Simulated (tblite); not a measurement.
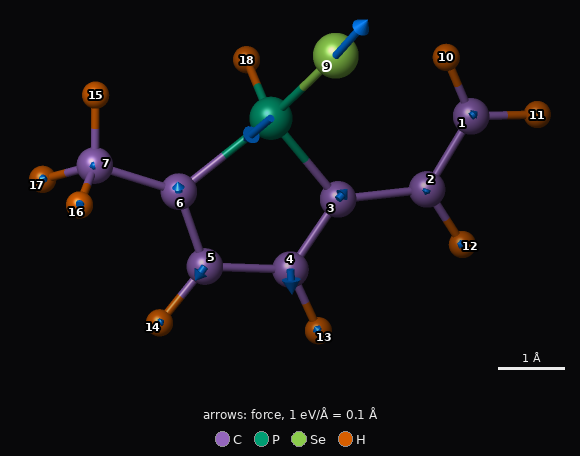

Starting geometry of C$_{7}$H$_{9}$PSe with the computed forces as blue arrows. The picture is a ball-and-stick view, seen at a tilt.

Theory: tblite, GFN2-xTB geometry optimisation, gas phase. 

**Is this structure relaxed? If not, where do the atoms go?**

It isn't relaxed: the largest force vector, on the Se atom, is 11.03 eV/Å. The final displacements have little in common with the starting forces (cosine between the two patterns 0.15). After 118 geometry steps the energy has fallen by 37.1 kcal/mol. The largest move after the best rigid fit is that of an H atom, 0.86 Å. By element the largest moves are H 0.86 Å, Se 0.54 Å, C 0.18 Å, P 0.09 Å. Near-neighbour distances that change, for instance: P–Se 1.856 → 2.080 Å, C–C 1.305 → 1.354 Å, C–H 1.121 → 1.079 Å, C–C 1.413 → 1.443 Å. Among the angles between lasting bonds that change: C–P–Se 132.7° → 115.6°, C–P–Se 110.1° → 120.9°, Se–P–H 107.2° → 116.2°. Among other motions, torsion angles change about C–C by about 45°. The run took 1.1 s on 1 thread of Arm Neoverse V1, with other jobs on the host.
